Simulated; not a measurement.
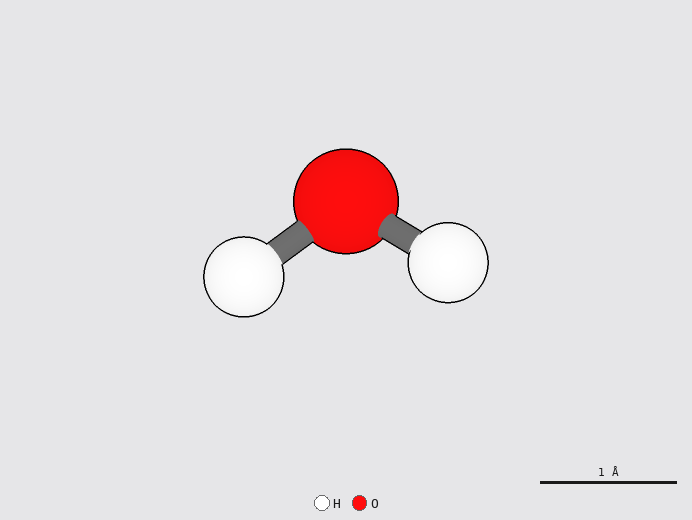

Ball-and-stick drawing of a structure.

Description:

The molecule is H2O. This geometry has C2v symmetry. Coordination: 1 O bent.

The parts below concern this one geometry. Atoms keep their numbers from picture to picture. The geometry was computed by an optimisation with PBE0-D4/def2-TZVP.

Dipole moment

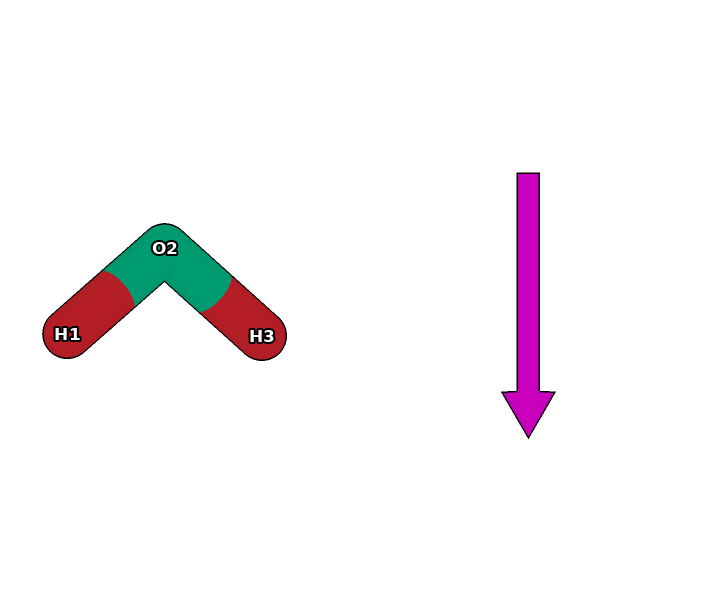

The arrow beside the molecule shows the direction of the dipole moment, from the negative to the positive end (its length means nothing). Level of theory: RKS PBE0-D4/def2-TZVP.

**Estimate the dipole moment.**

2.07 D; it points from the side of O2 to the side of H1, H3 (the outermost atoms at the two ends).

Electronic properties

Level of theory: RKS PBE0-D4/def2-TZVPP.

Predict the main results.

- HOMO energy (Kohn–Sham orbital): −8.90 eV
- LUMO energy (Kohn–Sham orbital): 0.85 eV
- HOMO–LUMO gap: 9.75 eV

Charges

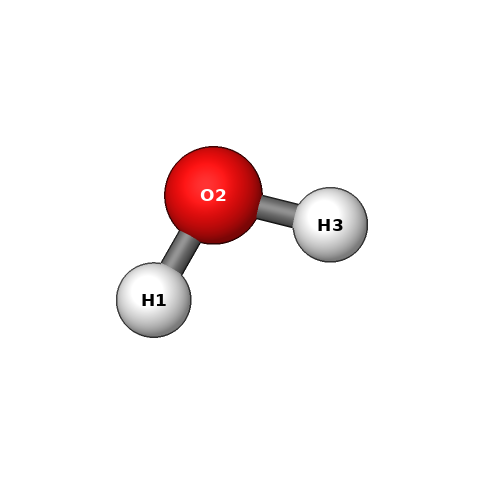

The questions are on Mulliken charges. Level of theory: RKS PBE0-D4/def2-TZVP.

List the Mulliken charges.

```
atom  value (e)
  H1       0.32
  O2      −0.65
  H3       0.32
```

Mulliken values depend strongly on the basis set and can even reverse the polarity of a bond.

Wall times with 3 atoms in the input: PBE0-D4/def2-TZVPP, 0.2 s; PBE0-D4/def2-TZVP vibrational analysis, 0.45 s; PBE0-D4/def2-TZVP relaxation, 0.56 s. They ran on 4 threads of AMD EPYC 7R13. Launch command: `dft run in.yaml --threads 4 --pin off --events-out ev --progress --plain --max-ram 46080MiB --backend cpu`. This isn't a like-for-like benchmark. The hosts were shared, and the program was a development build.
